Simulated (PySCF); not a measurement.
# C₃H₁₀GaNO (SMILES C=C[C@H](O)[GaH2-][NH3+]): what the fields show

```xyz
16

C     2.5262   -0.0160   -0.8819
C     1.4284   -0.4201   -0.2582
C     0.6633    0.3851    0.7162
O    -0.1226   -0.4366    1.6243
Ga   -1.1170    1.2027    0.1186
N    -2.0915   -0.6118   -0.4899
H     3.0159   -0.6207   -1.6258
H     2.9595    0.9507   -0.6841
H     1.0086   -1.3984   -0.4775
H     1.3393    1.0297    1.2916
H     0.4546   -0.8520    2.2742
H    -2.0405    1.5884    1.2987
H    -1.3107    1.9864   -1.2242
H    -2.0051   -1.2423    0.3062
H    -3.0793   -0.4940   -0.7061
H    -1.6366   -1.0421   -1.2935
```

Geometry: GFN2-xTB.

The calculation used wB97X-D/def2-SVPD, SCF density, gas phase (PySCF 2.14.0).

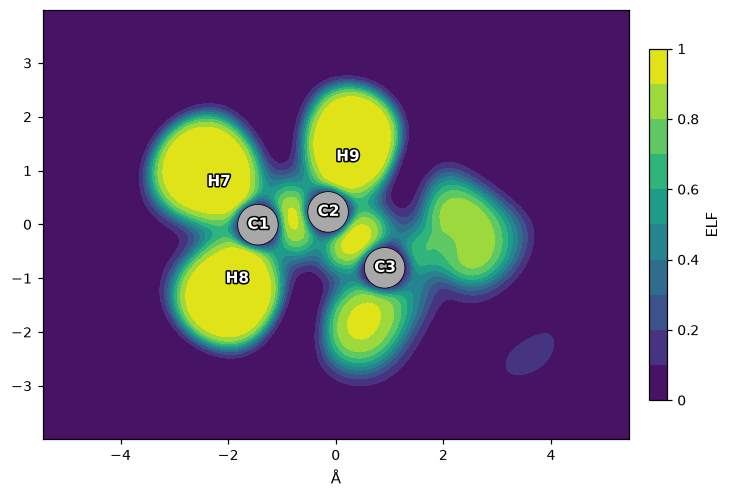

Figure 1. Electron localisation function on the plane of atoms C1, C2 and C3. Grey discs cover the atomic cores.

### Interpret the plot.

- The plane passes through C and H nuclei.
- C–C (1.33 Å): the ELF peaks at about 0.95 between the atoms: a short, multiple covalent bond.
- C–C (1.48 Å): the ELF peaks at about 0.95 between the atoms; a shared electron pair.

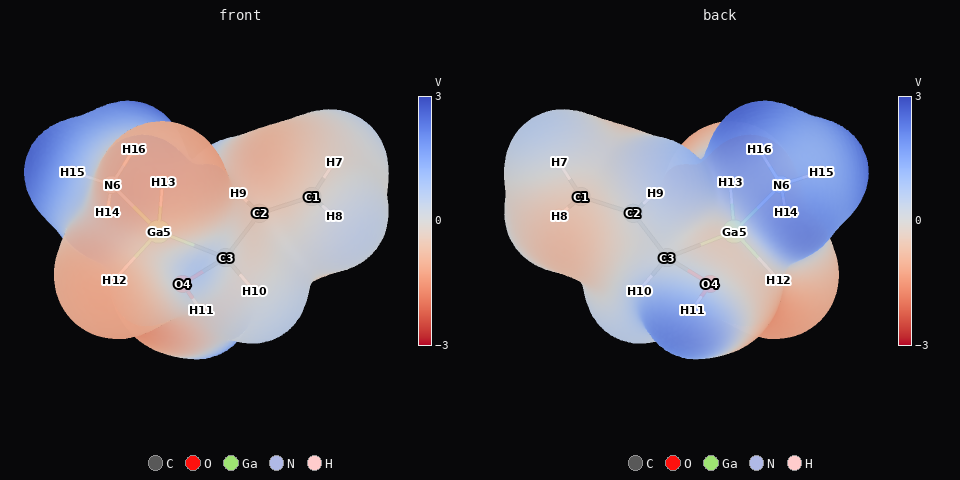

Figure 2. The molecular electrostatic potential painted on the density surface at 0.002 e/bohr³, seen from the front and from behind; red is negative and blue positive.

### Describe the electrostatic potential map.

The most negative region (about −1.5 V) lies over O4, the most positive (about +2.4 V) over H15 and H16. O4 is a likely acceptor of a hydrogen bond.

### How polar is the molecule by this calculation?

Its dipole moment is 4.09 D.

The TDDFT wB97X-D/def2-SVPD run behind this (16 atoms in its input) took 78 s (wall time) on one thread of Arm Neoverse V1, with a peak memory of 0.95 GiB. The host was shared with other jobs, which can slow a run.
